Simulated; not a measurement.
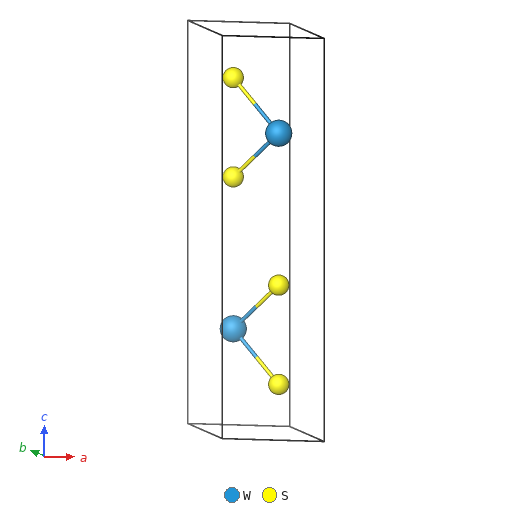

System: WS₂, space group P6_3/mmc (No. 194) (cell built by us, not taken from a database). The picture shows the cell.

The given structure:
```
CELL_PARAMETERS angstrom
3.20165 0.00000 0.00000
-1.60082 2.77271 0.00000
0.00000 0.00000 12.61598
ATOMIC_POSITIONS crystal
W 0.33333 0.66667 0.25000
W 0.66667 0.33333 0.75000
S 0.66667 0.33333 0.37312
S 0.66667 0.33333 0.12688
S 0.33333 0.66667 0.87312
S 0.33333 0.66667 0.62688
```

Computed with an electronic-structure code: Born effective charges by linear response at the zone centre, in units of the proton charge, Cartesian axes of the given cell; DFT, r2SCAN, plane waves, PAW. Level: r2SCAN, no spin polarisation.

periodic directions 3; potentials PAW; wave cutoff 500 eV; k mesh 9×9×2.

Describe the result: the mean Born effective charge of each atom. The cases: W 1; W 2; S 1; S 2; S 3; S 4.

W 1 and W 2 share the largest size, 0.36 e, and the charges add up to 0.00 e. The diagonal components of each atom differ by at most 0.08 e. The Born charge xx, in e, is −0.386 for W 1, −0.386 for W 2, 0.193 for S 1, 0.193 for S 2, 0.193 for S 3 and 0.193 for S 4. The Born charge zz, in e, is −0.309 for W 1, −0.309 for W 2, 0.154 for S 1, 0.154 for S 2, 0.154 for S 3 and 0.154 for S 4.

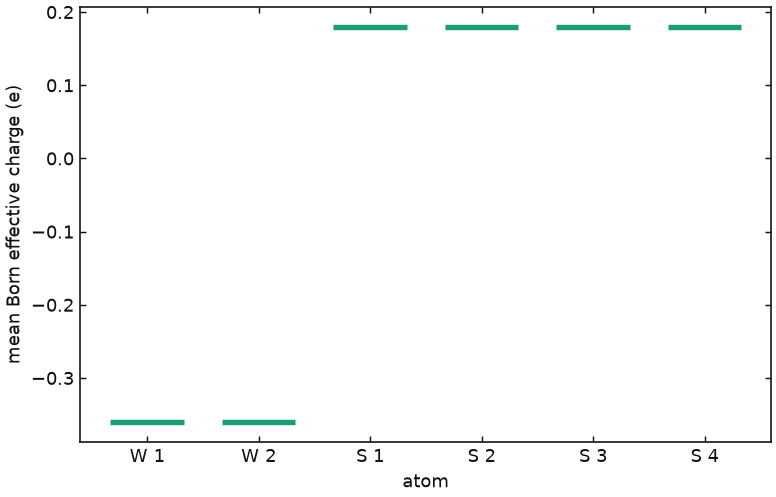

Keep in mind: empty bands loosely converged; reference bands not vouched for.

Run time: the run behind this (6 atoms in its input) needed 57 s of wall time on one NVIDIA H100 GPU, with 2 threads of AMD EPYC 7R13 (Zen 3). The host was shared, so the time is rough. The program was a development build.
